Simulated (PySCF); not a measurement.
```xyz
23
charge 0, multiplicity 1
C     3.2602   -1.4985    0.0375
C     2.6389   -0.4625    0.6001
C     2.2531    0.7931   -0.1168
C     0.7795    1.1858    0.0127
C    -0.1760    0.1519   -0.5446
F    -0.2255   -0.9353    0.2747
S    -1.8648    0.8107   -0.7954
C    -2.3941    1.0427    0.9156
Ga   -3.1199   -1.2793   -1.4818
H     3.5287   -2.3861    0.6155
H     3.5218   -1.4993   -1.0258
H     2.3864   -0.5076    1.6671
H     2.5197    0.7080   -1.1839
H     2.8497    1.6332    0.2819
H     0.5215    1.3584    1.0713
H     0.6078    2.1350   -0.5180
H     0.1192   -0.1796   -1.5552
H    -2.1428    0.1448    1.4951
H    -3.4851    1.1619    0.8889
H    -1.9370    1.9424    1.3482
H    -2.0270   -1.7664   -2.5154
H    -3.2130   -1.9765   -0.0689
H    -4.4071   -0.5485   -2.0337
```

What structure does this define?

The molecule is C₆H₁₄FGaS. SMILES: `C=CCC[C@@H](F)[S@+](C)[GaH3-]`. Among its groups: alkene, C–F bond. This geometry has C1 symmetry. Coordination, clear cases only: 2 C trigonal planar; 4 C tetrahedral; 1 S trigonal pyramidal.

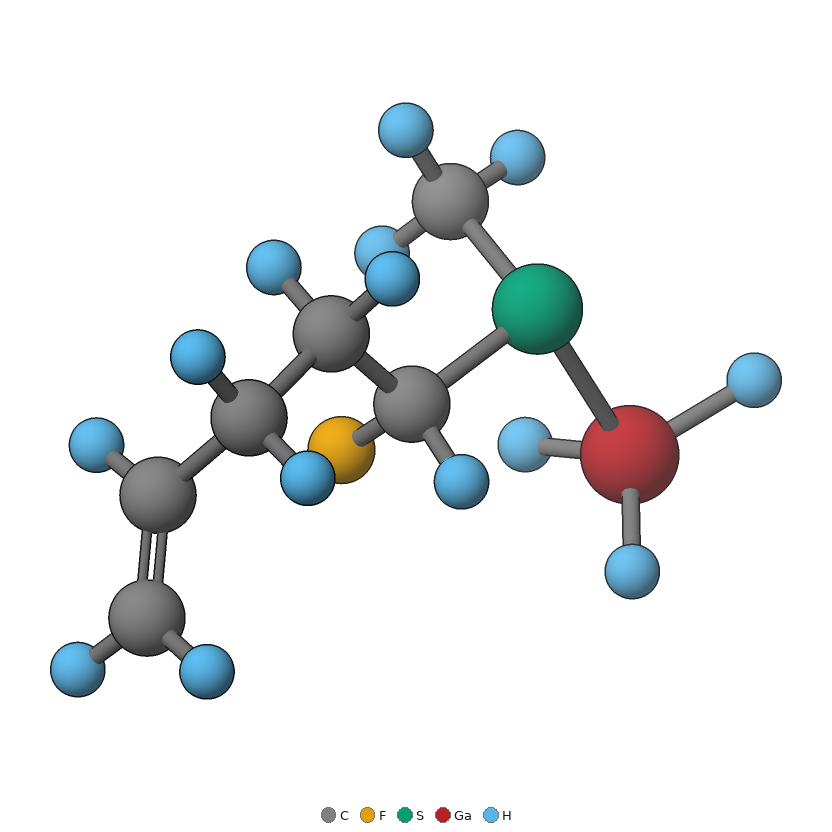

The picture comes from a calculation with PySCF.

Time and hardware: the PBE0/pcSseg-1 NMR shielding run behind this (23 atoms in its input) took 3.3 min (wall time) on one thread (processor not recorded).
